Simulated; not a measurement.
# States layer by layer in Ni(511)

The density of states of Ni(511), projected onto the atoms of each layer (PBE, 24 × 10 k-points in the plane). Symbols along the top name the layers, the dashed line is the Fermi level. The brightest or darkest 1 % of values share one colour.

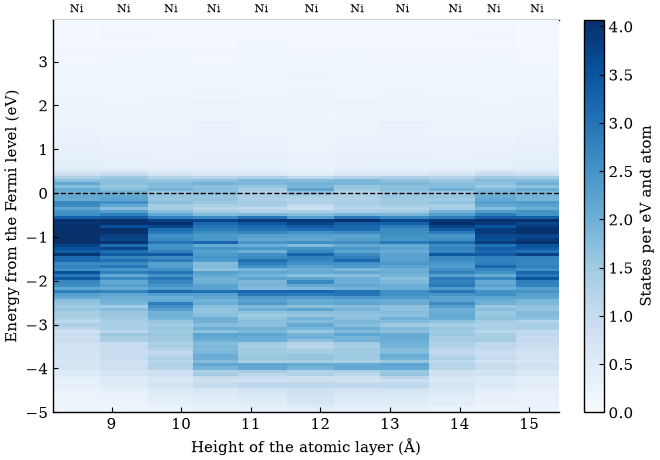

Within 1 eV of the Fermi level the lowest layer holds 2.07 states per eV and atom, the topmost 1.99 and the middle one 1.51. Near the lower face the layers keep the bulk's spacing, near the upper one they are relaxed.

Unless a measurement is named, the values are calculated.

The run (SCF and DOS, PBE, spin-polarised, Ni, 11 atoms, k-mesh 24×10×1, cutoff 420 eV) took 16 min on 8 threads of Arm Neoverse N1, shared host.
